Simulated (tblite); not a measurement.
# Geometry relaxation, with input and output: C$_{6}$H$_{15}$AlO$_{2}$ (part 1 of 4)

- system: C$_{6}$H$_{15}$AlO$_{2}$
- method: GFN2-xTB geometry optimisation, gas phase (tblite 0.8.0)

It belongs to a series of runs on one base structure; here: H on C replaced by CH2OCH3.

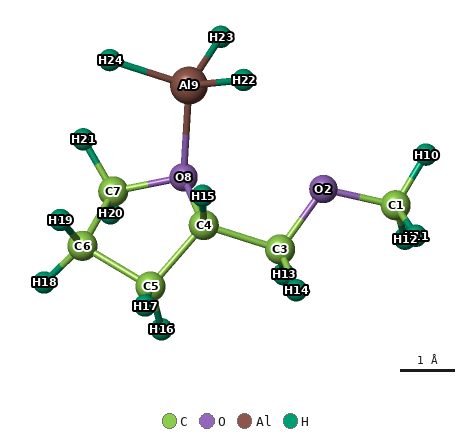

Figure 1. The structure as given in the input (ball-and-stick view, seen on its broad side; atoms are numbered from 1 in the order of the input). Sticks mark near contacts.

**The input**
```
{"job": {"kind": "relax", "xc": "GFN2-xTB", "basis": "xTB"}, "charge": 0, "multiplicity": 1}
C      3.357600     0.370600    -0.587200
O      1.996200     0.551800    -0.331400
C      1.353500    -0.622800     0.038900
C     -0.102300    -0.299900     0.288100
C     -0.923800    -1.509300     0.703500
C     -2.318300    -1.024200     0.273400
C     -1.967700    -0.209000    -0.939000
O     -0.676100     0.284900    -0.793400
Al    -0.763000     2.100200    -0.613200
H      3.785900     1.350500    -0.857400
H      3.881300     0.081500     0.358800
H      3.543800    -0.430200    -1.315900
H      1.400200    -1.307500    -0.823300
H      1.817100    -1.146100     0.885600
H     -0.118200     0.470300     1.118500
H     -0.669900    -2.435300     0.165400
H     -0.890900    -1.609400     1.802600
H     -2.973400    -1.890000     0.026900
H     -2.718800    -0.381300     1.092300
H     -2.048400    -0.861800    -1.828400
H     -2.654100     0.673300    -1.067000
H      0.330700     2.616700     0.428900
H     -0.395600     2.759900    -2.016000
H     -2.257700     2.486900    -0.169800
```

The first line tells a small driver script what to run in tblite; the rest is the geometry in Å.

Run on 1 CPU thread, shared host.

Run as:
```bash
OMP_NUM_THREADS=1 python <driver script> task.json out
```

**Output**
```
step      E/eV     max force
  0    -808.28520    3.343
  1    -808.63757    2.082
  2    -808.79032    1.164
  3    -808.89319    0.760
  4    -808.94959    0.535
  5    -808.98671    0.438
  6    -809.00732    0.393
  7    -809.02592    0.327
  8    -809.04036    0.275
  9    -809.05397    0.386
 10    -809.06884    0.402
 11    -809.08237    0.254
 12    -809.09232    0.240
 13    -809.10132    0.283
 14    -809.11237    0.383
 15    -809.12313    0.299
 16    -809.13217    0.295
 17    -809.14089    0.342
 18    -809.15167    0.418
 19    -809.16423    0.450
 20    -809.17484    0.262
 21    -809.18100    0.164
 22    -809.18516    0.168
 23    -809.18956    0.219
 24    -809.19402    0.175
 25    -809.19798    0.130
 26    -809.20136    0.144
 27    -809.20483    0.202
 28    -809.20879    0.211
 29    -809.21290    0.153
 30    -809.21646    0.140
 31    -809.21952    0.187
 32    -809.22248    0.166
 33    -809.22562    0.114
 34    -809.22811    0.117
 35    -809.23056    0.153
 36    -809.23311    0.163
 37    -809.23584    0.121
 38    -809.23858    0.102
 39    -809.24149    0.120
 40    -809.24485    0.148
 41    -809.24849    0.148
 42    -809.25181    0.116
 43    -809.25437    0.106
 44    -809.25627    0.105
 45    -809.25796    0.087
 46    -809.25964    0.116
 47    -809.26129    0.130
 48    -809.26304    0.123
 49    -809.26504    0.131
 50    -809.26729    0.103
 51    -809.26970    0.101
 52    -809.27220    0.126
 53    -809.27499    0.157
 54    -809.27804    0.145
 55    -809.28135    0.127
 56    -809.28405    0.153
 57    -809.28749    0.137
 58    -809.29124    0.151
 59    -809.29640    0.145
 60    -809.30230    0.176
 61    -809.30968    0.216
 62    -809.31613    0.177
 63    -809.32290    0.206
 64    -809.32763    0.143
 65    -809.33280    0.148
 66    -809.33635    0.123
 67    -809.34004    0.107
 68    -809.34320    0.122
 69    -809.34666    0.133
 70    -809.34996    0.123
 71    -809.35291    0.129
 72    -809.35517    0.113
 73    -809.35700    0.082
 74    -809.35853    0.084
 75    -809.35976    0.084
 76    -809.36076    0.063
 77    -809.36160    0.066
 78    -809.36229    0.061
 79    -809.36284    0.047
 80    -809.36328    0.048
 81    -809.36376    0.048
 82    -809.36443    0.068
 83    -809.36539    0.088
 84    -809.36673    0.096
 85    -809.36841    0.094
 86    -809.37040    0.092
 87    -809.37261    0.121
 88    -809.37492    0.136
 89    -809.37711    0.124
 90    -809.37899    0.099
 91    -809.38049    0.087
 92    -809.38174    0.077
 93    -809.38285    0.066
 94    -809.38372    0.057
 95    -809.38435    0.045
 96    -809.38480    0.047
 97    -809.38524    0.052
 98    -809.38563    0.054
 99    -809.38597    0.043
100    -809.38619    0.036
101    -809.38636    0.035
102    -809.38657    0.032
103    -809.38677    0.028
104    -809.38692    0.023
105    -809.38702    0.022
106    -809.38714    0.022
107    -809.38728    0.023
108    -809.38745    0.027
109    -809.38761    0.027
110    -809.38778    0.028
111    -809.38801    0.032
112    -809.38831    0.037
113    -809.38863    0.039
114    -809.38896    0.035
115    -809.38930    0.038
116    -809.38966    0.039
117    -809.38997    0.032
118    -809.39019    0.023
119    -809.39034    0.022
120    -809.39048    0.023
121    -809.39059    0.025
122    -809.39066    0.017
123    -809.39072    0.016
124    -809.39078    0.018
125    -809.39085    0.020
126    -809.39094    0.019
127    -809.39102    0.020
128    -809.39111    0.019
129    -809.39119    0.020
130    -809.39128    0.020
131    -809.39135    0.019
132    -809.39143    0.020
133    -809.39153    0.022
134    -809.39166    0.026
135    -809.39180    0.028
136    -809.39190    0.023
137    -809.39198    0.020
138    -809.39208    0.023
139    -809.39225    0.028
140    -809.39247    0.030
141    -809.39270    0.030
142    -809.39287    0.031
143    -809.39301    0.027
144    -809.39314    0.025
145    -809.39328    0.022
146    -809.39342    0.022
147    -809.39352    0.019
148    -809.39360    0.018
149    -809.39365    0.015
150    -809.39369    0.010
151    -809.39372    0.011
152    -809.39374    0.011
153    -809.39376    0.011
154    -809.39377    0.010
```

**Trajectory as extended XYZ (Å, eV, eV/Å), 34 of the 155 frames kept, from step=0 to step=154**
```
24
Properties=species:S:1:pos:R:3:forces:R:3 step=0 energy=-808.28520
C     3.3576    0.3706   -0.5872    0.7730   0.2520   0.9320
O     1.9962    0.5518   -0.3314    0.0400   0.3450   0.1330
C     1.3535   -0.6228    0.0389    0.0500  -0.3840  -0.9520
C    -0.1023   -0.2999    0.2881    1.4560  -0.3600   2.9880
C    -0.9238   -1.5093    0.7035   -0.6550   0.1990   0.4770
C    -2.3183   -1.0242    0.2734   -0.1470  -0.5300   0.8940
C    -1.9677   -0.2090   -0.9390   -1.9950  -0.0420  -1.4490
O    -0.6761    0.2849   -0.7934   -0.4130   0.4260  -1.3500
Al   -0.7630    2.1002   -0.6132    0.7100   2.7760  -0.2070
H     3.7859    1.3505   -0.8574   -0.3560  -0.5290  -0.3020
H     3.8813    0.0815    0.3588   -0.2130  -0.0440  -0.3640
H     3.5438   -0.4302   -1.3159   -0.0180   0.3420  -0.1620
H     1.4002   -1.3075   -0.8233    0.0230  -0.3670  -0.1170
H     1.8171   -1.1461    0.8856    0.0250   0.2520   0.2190
H    -0.1182    0.4703    1.1185    0.1320  -0.5560  -0.2690
H    -0.6699   -2.4353    0.1654    0.1780   0.3460   0.3410
H    -0.8909   -1.6094    1.8026    0.1790  -0.4710  -0.5910
H    -2.9734   -1.8900    0.0269    0.1630   0.8380   0.3540
H    -2.7188   -0.3813    1.0923   -0.0500  -0.5060  -0.6530
H    -2.0484   -0.8618   -1.8284    0.2180   0.2400  -0.0510
H    -2.6541    0.6733   -1.0670    0.2840  -0.6340  -0.0940
H     0.3307    2.6167    0.4289   -0.2650  -0.4750   0.1450
H    -0.3956    2.7599   -2.0160   -0.1650  -0.6480  -0.0870
H    -2.2577    2.4869   -0.1698    0.0470  -0.4690   0.1650
24
Properties=species:S:1:pos:R:3:forces:R:3 step=5 energy=-808.98671
C     3.3795    0.3757   -0.5499    0.0270   0.0160  -0.0260
O     2.0086    0.5549   -0.3155   -0.0540  -0.0490  -0.0500
C     1.3645   -0.6424    0.0041   -0.1540   0.0060   0.0150
C    -0.0785   -0.3059    0.3448   -0.0600   0.1170   0.0380
C    -0.9433   -1.4939    0.7305   -0.0160  -0.0280   0.0160
C    -2.3227   -1.0310    0.2814   -0.1150  -0.0700   0.0530
C    -2.0210   -0.2302   -0.9765    0.1150   0.0760  -0.0320
O    -0.7113    0.3025   -0.7869   -0.0530   0.4250   0.0920
Al   -0.7154    2.3306   -0.6235   -0.1230  -0.3490   0.0520
H     3.7677    1.3281   -0.8957    0.0320   0.0810   0.0570
H     3.8903    0.0634    0.3708    0.0510   0.0310  -0.0510
H     3.5463   -0.3810   -1.3234    0.0550  -0.0610  -0.0560
H     1.4005   -1.3502   -0.8464    0.0240   0.0710   0.0930
H     1.8320   -1.1163    0.8851    0.0170  -0.0340  -0.0790
H    -0.0858    0.4494    1.1436    0.1700  -0.0880   0.0170
H    -0.6454   -2.3946    0.1979    0.0910  -0.0570  -0.1140
H    -0.8833   -1.6838    1.7976   -0.0620  -0.0780   0.0650
H    -2.9966   -1.8513    0.0702   -0.1480  -0.1570   0.0470
H    -2.7531   -0.4008    1.0557   -0.1000   0.1560  -0.0290
H    -2.0411   -0.8614   -1.8757    0.0950   0.0710   0.0710
H    -2.6839    0.6350   -1.0986   -0.0910  -0.2350  -0.1460
H     0.3260    2.5822    0.4775    0.1530   0.1380   0.2520
H    -0.4045    2.7032   -2.0779    0.0360  -0.0230  -0.3480
H    -2.2413    2.4375   -0.1480    0.1100   0.0400   0.0630
24
Properties=species:S:1:pos:R:3:forces:R:3 step=9 energy=-809.05397
C     3.3826    0.3768   -0.5543   -0.0300   0.0010  -0.0540
O     2.0063    0.5499   -0.3240    0.0230   0.0410  -0.0530
C     1.3511   -0.6413    0.0007    0.0850   0.0260  -0.0420
C    -0.0868   -0.2944    0.3538    0.0240  -0.0420   0.0690
C    -0.9515   -1.4956    0.7329   -0.0060   0.0410  -0.0470
C    -2.3384   -1.0378    0.2826    0.0310   0.0450  -0.0640
C    -2.0141   -0.2288   -0.9766   -0.1010  -0.0600   0.0610
O    -0.7378    0.3663   -0.7455   -0.1440  -0.2120   0.2880
Al   -0.7091    2.3147   -0.6235    0.2200   0.0560  -0.0610
H     3.7679    1.3368   -0.8901   -0.0250  -0.0030   0.0410
H     3.9009    0.0661    0.3636   -0.0260   0.0180  -0.0430
H     3.5576   -0.3785   -1.3317    0.0250   0.0230   0.0010
H     1.4003   -1.3498   -0.8406   -0.0730  -0.0350  -0.0930
H     1.8335   -1.1176    0.8716   -0.0680  -0.0220   0.0170
H    -0.0480    0.4380    1.1630    0.0390   0.0440   0.1510
H    -0.6285   -2.3875    0.1865   -0.0720   0.0980  -0.0210
H    -0.8942   -1.7100    1.8012   -0.0460   0.0390  -0.1150
H    -3.0226   -1.8648    0.0875    0.0750   0.0970  -0.0070
H    -2.7756   -0.3804    1.0387    0.0400  -0.0400  -0.0700
H    -2.0106   -0.8540   -1.8754    0.2760  -0.0810   0.0120
H    -2.7147    0.5919   -1.1341   -0.1180   0.0340  -0.0560
H     0.3442    2.6012    0.5239   -0.1140   0.0300  -0.1410
H    -0.4032    2.6813   -2.1391   -0.0390  -0.1590   0.2020
H    -2.2211    2.4372   -0.1299    0.0250   0.0630   0.0270
24
Properties=species:S:1:pos:R:3:forces:R:3 step=14 energy=-809.11237
C     3.3802    0.3818   -0.5693    0.0140   0.0120   0.0450
O     2.0011    0.5475   -0.3478   -0.0360  -0.0060  -0.0170
C     1.3415   -0.6399   -0.0145   -0.0700  -0.0110  -0.0260
C    -0.0905   -0.2848    0.3889    0.0330  -0.0310   0.1170
C    -0.9609   -1.4884    0.7300   -0.1010  -0.0560   0.0610
C    -2.3491   -1.0374    0.2750   -0.0160  -0.0340   0.0830
C    -2.0199   -0.2373   -0.9739    0.1120   0.0310  -0.0300
O    -0.7882    0.4023   -0.6484    0.0980   0.3130  -0.1980
Al   -0.6726    2.3128   -0.6231   -0.2280  -0.0120   0.0840
H     3.7634    1.3510   -0.8806   -0.0420  -0.0250  -0.0390
H     3.8991    0.0707    0.3486   -0.0760  -0.0080  -0.0100
H     3.5746   -0.3684   -1.3465   -0.0190   0.0610  -0.0310
H     1.3731   -1.3503   -0.8603   -0.1000   0.0480   0.0130
H     1.8192   -1.1230    0.8568    0.0150  -0.0050  -0.0710
H    -0.0028    0.4251    1.2234   -0.0490  -0.1100  -0.0310
H    -0.6356   -2.3602    0.1593   -0.0170  -0.0150  -0.0140
H    -0.9229   -1.7285    1.7879   -0.0140  -0.0460   0.0650
H    -3.0317   -1.8636    0.0957    0.0050  -0.0290  -0.0460
H    -2.7863   -0.3667    1.0154    0.0090  -0.0190   0.0440
H    -1.8939   -0.8720   -1.8615    0.0540   0.0070   0.0860
H    -2.7609    0.5478   -1.1831    0.2320  -0.1270  -0.0220
H     0.3378    2.6317    0.5191    0.1380   0.0460  -0.0190
H    -0.4054    2.6063   -2.1374    0.0740  -0.0830  -0.0090
H    -2.1807    2.4632   -0.1127   -0.0150   0.0980  -0.0360
24
Properties=species:S:1:pos:R:3:forces:R:3 step=19 energy=-809.16423
C     3.3631    0.3894   -0.5793   -0.1060   0.0050  -0.0760
O     1.9787    0.5454   -0.3772   -0.0660  -0.0220   0.0110
C     1.3150   -0.6377   -0.0340    0.0070  -0.0220   0.0440
C    -0.0959   -0.2831    0.4285   -0.0370   0.0400  -0.0940
C    -0.9809   -1.4933    0.7438    0.1920   0.0120  -0.0070
C    -2.3533   -1.0349    0.2772    0.0470   0.0340  -0.0750
C    -1.9668   -0.2424   -0.9642    0.0160  -0.0090   0.0250
O    -0.7957    0.4649   -0.5770   -0.0150  -0.3650   0.2630
Al   -0.6964    2.3327   -0.5960    0.1890   0.0960  -0.0220
H     3.7399    1.3599   -0.8859   -0.0110   0.0910   0.0430
H     3.8655    0.0687    0.3404   -0.0070  -0.0100   0.0280
H     3.5794   -0.3354   -1.3726   -0.0530  -0.0700  -0.0110
H     1.2951   -1.3360   -0.8865   -0.0350   0.0040  -0.0410
H     1.8139   -1.1359    0.8133    0.0910  -0.0600  -0.0450
H     0.0111    0.3836    1.2847   -0.0010   0.0910   0.1000
H    -0.6583   -2.3414    0.1383    0.0420  -0.1050   0.0850
H    -0.9544   -1.7617    1.7963    0.0410  -0.0330   0.0030
H    -3.0303   -1.8615    0.0762   -0.0250   0.0370  -0.0410
H    -2.7933   -0.3660    1.0158   -0.0710   0.0260  -0.0120
H    -1.7482   -0.8970   -1.8145    0.0360  -0.0420  -0.0040
H    -2.7201    0.4871   -1.2465   -0.0360   0.1930  -0.1190
H     0.3808    2.6770    0.4890   -0.0140   0.0050   0.0140
H    -0.3788    2.4954   -2.1209   -0.0150   0.0180  -0.0760
H    -2.1819    2.5418   -0.1080   -0.1710   0.0860   0.0080
24
Properties=species:S:1:pos:R:3:forces:R:3 step=23 energy=-809.18956
C     3.3410    0.3958   -0.5927    0.0010   0.0120   0.0260
O     1.9557    0.5431   -0.3932   -0.0060   0.0050   0.0110
C     1.3014   -0.6414   -0.0410    0.0090  -0.0260  -0.0110
C    -0.0958   -0.2849    0.4602    0.0210  -0.0470   0.1080
C    -0.9772   -1.5007    0.7535   -0.1160  -0.0470   0.0330
C    -2.3511   -1.0339    0.2739   -0.0260  -0.0410   0.0130
C    -1.9416   -0.2449   -0.9589   -0.0010   0.0240  -0.0020
O    -0.8043    0.4733   -0.5118    0.0200   0.2070  -0.0680
Al   -0.6853    2.3516   -0.5877   -0.0740  -0.0410  -0.0210
H     3.7193    1.3754   -0.8786   -0.0580  -0.0180   0.0120
H     3.8397    0.0687    0.3314   -0.0430   0.0090  -0.0510
H     3.5688   -0.3269   -1.3877   -0.0780   0.0220   0.0160
H     1.2440   -1.3253   -0.9048   -0.0070   0.0010  -0.0130
H     1.8291   -1.1563    0.7776    0.0620  -0.0390  -0.0310
H     0.0205    0.3699    1.3303    0.0360  -0.0360   0.0020
H    -0.6581   -2.3501    0.1453    0.0590  -0.0210   0.0770
H    -0.9625   -1.7873    1.8009    0.0170  -0.0010   0.0360
H    -3.0324   -1.8530    0.0585    0.0010  -0.0170  -0.0150
H    -2.8073   -0.3643    1.0065    0.0270  -0.0300  -0.0560
H    -1.6628   -0.9120   -1.7835   -0.0170   0.0040  -0.0200
H    -2.6863    0.4769   -1.3023    0.0980   0.0320   0.0300
H     0.4068    2.7063    0.4809   -0.0540   0.0030   0.0030
H    -0.3666    2.4378   -2.1289   -0.0330   0.0450   0.0150
H    -2.2068    2.6021   -0.1068    0.1650  -0.0010  -0.0930
24
Properties=species:S:1:pos:R:3:forces:R:3 step=28 energy=-809.20879
C     3.3113    0.4035   -0.5987   -0.0400   0.0090  -0.0120
O     1.9287    0.5427   -0.3943   -0.0480  -0.0290   0.0490
C     1.2929   -0.6528   -0.0456   -0.0540  -0.0170   0.0100
C    -0.0923   -0.2979    0.4948   -0.0020   0.0290  -0.0640
C    -0.9881   -1.5132    0.7721    0.1280   0.0400   0.0200
C    -2.3501   -1.0409    0.2641    0.0480   0.0140  -0.0200
C    -1.9096   -0.2383   -0.9533    0.0490  -0.0060  -0.0010
O    -0.7963    0.4938   -0.4650    0.0000  -0.2030   0.0590
Al   -0.6880    2.3583   -0.5929    0.1410   0.0100  -0.0160
H     3.6825    1.3858   -0.8726    0.0010   0.0490  -0.0420
H     3.8094    0.0681    0.3182    0.0310  -0.0190   0.0470
H     3.5300   -0.3145   -1.3975   -0.0070   0.0110  -0.0530
H     1.2029   -1.3168   -0.9227    0.0120   0.0080  -0.0060
H     1.8613   -1.1863    0.7356   -0.0540   0.0100  -0.0250
H     0.0376    0.3476    1.3680    0.0540  -0.0520   0.0330
H    -0.6412   -2.3665    0.1846   -0.0330   0.0000  -0.0120
H    -0.9685   -1.8008    1.8200   -0.1200   0.0590   0.0400
H    -3.0332   -1.8538    0.0324    0.0210  -0.0160  -0.0400
H    -2.8121   -0.3723    0.9889   -0.0420   0.0120   0.0340
H    -1.6096   -0.9137   -1.7663    0.0510   0.1030   0.0030
H    -2.6282    0.4918   -1.3287   -0.0340  -0.0230   0.0620
H     0.4013    2.7258    0.4733   -0.0370  -0.0080   0.0180
H    -0.3712    2.4203   -2.1297   -0.0060   0.0280  -0.0590
H    -2.1812    2.6498   -0.1435   -0.0590  -0.0090  -0.0240
```

The GFN2-xTB geometry optimisation behind this (24 atoms in its input) needed 1.4 s of wall time on one thread of Arm Neoverse V1, with a peak memory of 0.18 GiB. The machine was shared with other jobs, which can slow a run.
